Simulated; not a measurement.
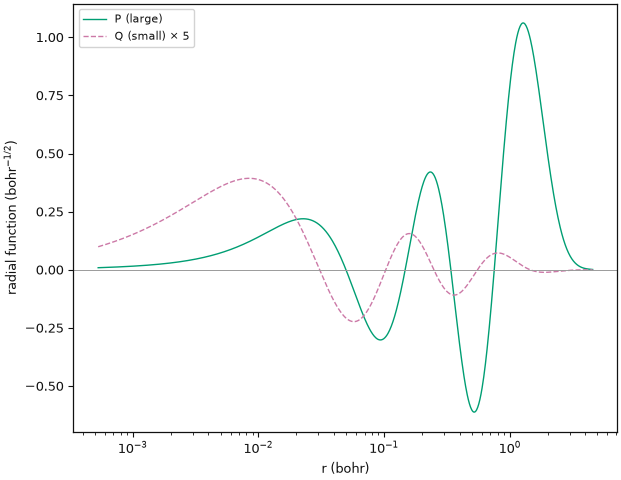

Am⁹⁺ (Z = 95, 86 electrons) in the configuration [Xe] 4f14 5d10 5f1 6s2 6p5 (5f5/2: 1, 6p1/2: 2, 6p3/2: 3). Method: Dirac Kohn-Sham, relativistic LDA (MacDonald-Vosko exchange, VWN5 correlation), spin-unpolarised, spherical densities, finite nucleus; computed with the in-house radial solver.

The plot shows the large and small radial components of the 6p1/2 spinor.

### Read the plot.

The spinor has κ = 1: the large component has l = 1 and 4 radial nodes (r = 0.0497, 0.147, 0.340 and 0.754 bohr), the small one has l = 0. The small component carries 0.038 % of the norm; ⟨r⟩ = 1.35 bohr and the eigenvalue is −150.8 eV.

The run behind this took 0.19 s (wall time) on one thread (processor not recorded).
